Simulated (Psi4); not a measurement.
**BH2F: field calculation**

The run: field calculation of BH2F. Method and program: PTPSS/STO-6G, RKS, in an applied electric field (Psi4 1.11).

The geometry comes from this level: GFN2-xTB.

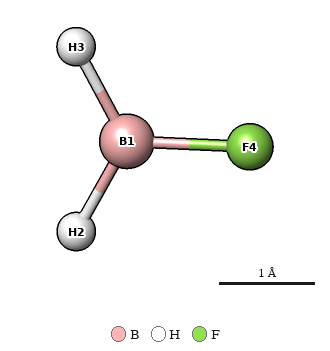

*The structure (ball-and-stick view, seen at an oblique angle; atoms are numbered from 1 in the order of the input).*

Bond lengths as drawn: B–F 1.31 Å and B–H 1.17 Å.

**The input (calc.in)**
```
memory 1600 MB

molecule geom {
  B      0.029990     0.049200     0.000600
  H      1.198420    -0.033970     0.015630
  H     -0.578270     1.050180    -0.019450
  F     -0.650140    -1.065400     0.003230
  symmetry c1
  no_reorient
  no_com
}

set {
  basis STO-6G
  scf_type mem_df
  perturb_h true
  perturb_with dipole
  perturb_dipole [0.0, 0.0, 0.01]
}

energy("ptpss")
```

Run on 1 thread of Intel Xeon (Granite Rapids), 192 GiB of memory available, shared host.

Run as:
```bash
psi4 -i calc.in -o calc.out -n 1
```

**Output**
```
Psi4 1.11 release

   => Loading Basis Set <=

    Name: STO-6G
    Role: ORBITAL
    Keyword: BASIS

         ---------------------------------------------------------
                                   SCF
                              RKS Reference
                        1 Threads,   1525 MiB Core
         ---------------------------------------------------------

  ==> Geometry <==

    Molecular point group: c1
    Full point group: C1

    Geometry (in Angstrom), charge = 0, multiplicity = 1:

       Center              X                  Y                   Z               Mass
    ------------   -----------------  -----------------  -----------------  -----------------
         B            0.029990000000     0.049200000000     0.000600000000    11.009305360000
         H            1.198420000000    -0.033970000000     0.015630000000     1.007825032230
         H           -0.578270000000     1.050180000000    -0.019450000000     1.007825032230
         F           -0.650140000000    -1.065400000000     0.003230000000    18.998403162730

  Running in c1 symmetry.

  Rotational constants: A =      7.72018  B =      0.55552  C =      0.51823 [cm^-1]
  Rotational constants: A = 231445.16208  B =  16653.95943  C =  15536.04804 [MHz]
  Nuclear repulsion =   27.508882018489459

  Charge       = 0
  Multiplicity = 1
  Electrons    = 16
  Nalpha       = 8
  Nbeta        = 8

  ==> Algorithm <==

  SCF Algorithm Type is MEM_DF.
  DIIS enabled.
  MOM disabled.
  Fractional occupation disabled.
  Guess Type is SAD.
  Energy threshold   = 1.00e-06
  Density threshold  = 1.00e-06
  Integral threshold = 1.00e-12

  ==> Primary Basis <==

  Basis Set: STO-6G
    Blend: STO-6G
    Number of shells: 8
    Number of basis functions: 12
    Number of Cartesian functions: 12
    Spherical Harmonics?: true
    Max angular momentum: 1

  ==> DFT Potential <==

   => LibXC <=

    Version 7.1.2

   => Composite Functional: PTPSS <=

    PTPSS SOS Double Hybrid XC Functional

    Deriv               =              1
    GGA                 =           TRUE
    Meta                =           TRUE

    Exchange Hybrid     =           TRUE
    MP2 Hybrid          =           TRUE

   => Exchange Functionals <=

    0.5000   XC_MGGA_X_TPSS

   => Exact (HF) Exchange <=

    0.5000               HF

   => Correlation Functionals <=

    0.6250   XC_MGGA_C_TPSS

   => MP2 Correlation <=

    MP2 SCS Hybrid      =           TRUE
    MP2 OS Alpha        =       0.375000
    MP2 SS Alpha        =       0.000000

   => LibXC Density Thresholds  <==

    XC_MGGA_C_TPSS:  1.00E-15
    XC_MGGA_X_TPSS:  1.00E-15

   => Molecular Quadrature <=

    Radial Scheme          =       TREUTLER
    Pruning Scheme         =           NONE
    Nuclear Scheme         =       TREUTLER

    Blocking Scheme        =         OCTREE
    BS radius alpha        =              1
    Pruning alpha          =              1
    Radial Points          =             75
    Spherical Points       =            302
    Total Points           =          87245
    Total Blocks           =            711
    Max Points             =            256
    Max Functions          =             12
    Weights Tolerance      =       1.00E-15

   => Loading Basis Set <=

    Name: (STO-6G AUX)
    Role: JKFIT
    Keyword: DF_BASIS_SCF

  ==> Integral Setup <==

  DFHelper Memory: AOs need 0.000 GiB; user supplied 1.045 GiB.
  SCF_SUBTYPE=INCORE selected. In-core MEM_DF algorithm will be used.
  Using in-core AOs.

  ==> MemDFJK: Density-Fitted J/K Matrices <==

    J tasked:                   Yes
    K tasked:                   Yes
    wK tasked:                   No
    Memory [MiB]:              1070
    Algorithm:                 Core
    Schwarz Cutoff:           1E-12
    Mask sparsity (%):       0.0000
    Fitting Condition:        1E-10

   => Auxiliary Basis Set <=

  Basis Set: (STO-6G AUX)
    Blend: DEF2-UNIVERSAL-JKFIT
    Number of shells: 62
    Number of basis functions: 188
    Number of Cartesian functions: 222
    Spherical Harmonics?: true
    Max angular momentum: 4

  Cached 100.0% of DFT collocation blocks in 0.072 [GiB].

  Perturbing V by 0.010000 mu(z).
  Minimum eigenvalue in the overlap matrix is 2.6342543705E-01.
  Reciprocal condition number of the overlap matrix is 1.3512738566E-01.
    Using symmetric orthogonalization.

  ==> Pre-Iterations <==

  SCF Guess: Superposition of Atomic Densities via on-the-fly atomic UHF (no occupation information).

   -------------------------
    Irrep   Nso     Nmo
   -------------------------
     A         12      12
   -------------------------
    Total      12      12
   -------------------------

  ==> Iterations <==

                           Total Energy        Delta E     RMS |[F,P]|

   @DF-RKS iter SAD:  -124.07541547882005   -1.24075e+02   0.00000e+00
   @DF-RKS iter   1:  -125.12681827508193   -1.05140e+00   1.63815e-02 DIIS/ADIIS
   @DF-RKS iter   2:  -125.14266065643844   -1.58424e-02   1.24033e-02 DIIS/ADIIS
   @DF-RKS iter   3:  -125.15608818809963   -1.34275e-02   1.42689e-03 DIIS/ADIIS
   @DF-RKS iter   4:  -125.15630044037398   -2.12252e-04   1.01508e-04 DIIS/ADIIS
   @DF-RKS iter   5:  -125.15630162053685   -1.18016e-06   8.80449e-06 DIIS
   @DF-RKS iter   6:  -125.15630163041874   -9.88189e-09   2.02387e-06 DIIS
   @DF-RKS iter   7:  -125.15630163099628   -5.77543e-10   2.25899e-07 DIIS
  Energy and wave function converged.

  ==> Post-Iterations <==

   Electrons on quadrature grid:
      Ntotal   =   15.9999984181 ; deviation = -1.582e-06

    Orbital Energies [Eh]
    ---------------------

    Doubly Occupied:

       1A    -25.411360     2A     -7.039305     3A     -1.317085
       4A     -0.556856     5A     -0.472436     6A     -0.439519
       7A     -0.408978     8A     -0.303724

    Virtual:

       9A      0.145603    10A      0.535673    11A      0.560043
      12A      0.666506

    Final Occupation by Irrep:
              A
    DOCC [     8 ]
    NA   [     8 ]
    NB   [     8 ]

  @DF-RKS Final Energy:  -125.15630163099628

   => Energetics <=

    Nuclear Repulsion Energy =             27.5088820184894587
    One-Electron Energy =                -227.9834878860452818
    Two-Electron Energy =                  83.1453680944373588
    DFT Exchange-Correlation Energy =      -7.8270638578778220
    Empirical Dispersion Energy =           0.0000000000000000
    VV10 Nonlocal Energy =                  0.0000000000000000
    Total Energy =                       -125.1563016309962819

Computation Completed

Properties will be evaluated at   0.000000,   0.000000,   0.000000 [a0]

Properties computed using the SCF density matrix

 Multipole Moments:

 ------------------------------------------------------------------------------------
     Multipole            Electronic (a.u.)      Nuclear  (a.u.)        Total (a.u.)
 ------------------------------------------------------------------------------------

 L = 1.  Multiply by 2.5417464519 to convert [e a0] to [Debye]
 Dipole X            :          9.5836084           -9.6020008           -0.0183924
 Dipole Y            :         15.7054080          -15.7345967           -0.0291887
 Dipole Z            :         -0.0883472            0.0533848           -0.0349624
 Magnitude           :                                                    0.0491186

 ------------------------------------------------------------------------------------

	total time  =          1 seconds =       0.02 minutes

   => Loading Basis Set <=

    Name: (STO-6G AUX)
    Role: RIFIT
    Keyword: DF_BASIS_MP2

	 --------------------------------------------------------
	                          DF-MP2
	      2nd-Order Density-Fitted Moller-Plesset Theory
	              RMP2 Wavefunction,   1 Threads

	 --------------------------------------------------------

   => Auxiliary Basis Set <=

  Basis Set: (STO-6G AUX)
    Blend: DEF2-SVP-RI
    Number of shells: 44
    Number of basis functions: 124
    Number of Cartesian functions: 140
    Spherical Harmonics?: true
    Max angular momentum: 3

	 --------------------------------------------------------
	                 NBF =    12, NAUX =   124
	 --------------------------------------------------------
	   CLASS    FOCC     OCC    AOCC    AVIR     VIR    FVIR
	   PAIRS       0       8       8       4       4       0
	 --------------------------------------------------------

	-----------------------------------------------------------
	 ==================> DF-MP2 Energies <====================
	-----------------------------------------------------------
	 Reference Energy          =    -125.1563016309962819 [Eh]
	 Singles Energy            =      -0.0000000000000000 [Eh]
	 Same-Spin Energy          =      -0.0149482383888408 [Eh]
	 Opposite-Spin Energy      =      -0.0746285791999594 [Eh]
	 Correlation Energy        =      -0.0895768175888002 [Eh]
	 Total Energy              =    -125.2458784485850884 [Eh]
	-----------------------------------------------------------
	 ================> DF-SCS-MP2 Energies <==================
	-----------------------------------------------------------
	 SCS Same-Spin Scale       =       0.0000000000000000 [-]
	 SCS Opposite-Spin Scale   =       0.3750000000000000 [-]
	 SCS Same-Spin Energy      =      -0.0000000000000000 [Eh]
	 SCS Opposite-Spin Energy  =      -0.0279857171999848 [Eh]
	 SCS Correlation Energy    =      -0.0945370411695649 [Eh]
	 SCS Total Energy          =    -125.2508386721658411 [Eh]
	-----------------------------------------------------------

    PTPSS Energy Summary
    --------------------
    DFT Reference Energy                  =  -125.1563016309962819
    Scaled MP2 Correlation                =    -0.0279857171999848
    @Final double-hybrid DFT total energy =  -125.1842873481962641

	total time  =          0 seconds =       0.00 minutes

    Psi4 run time: 0:00:01.91
```

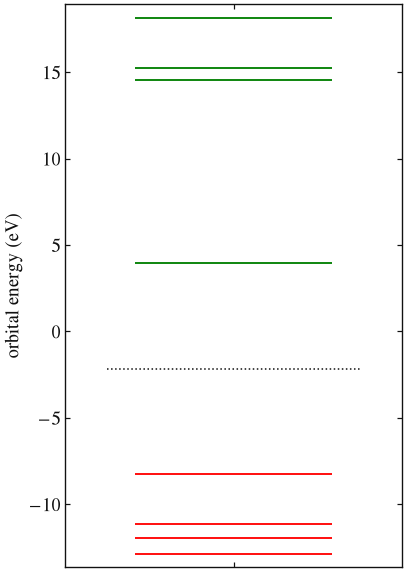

*Orbital energies near the frontier; the dotted line parts filled from empty levels, and levels within 0.02 eV of each other stand side by side.*

Highest filled −8.26 eV, lowest empty 3.96 eV, 12.22 eV apart.

**Key numbers**

- outcome: converged
- total energy: −125.184287 hartree
- SCF energy: −125.156302 hartree
- basis functions: 12
- HOMO: −8.26 eV
- LUMO: 3.96 eV
- wall time: 2.7 s
- peak memory: 0.28 GiB
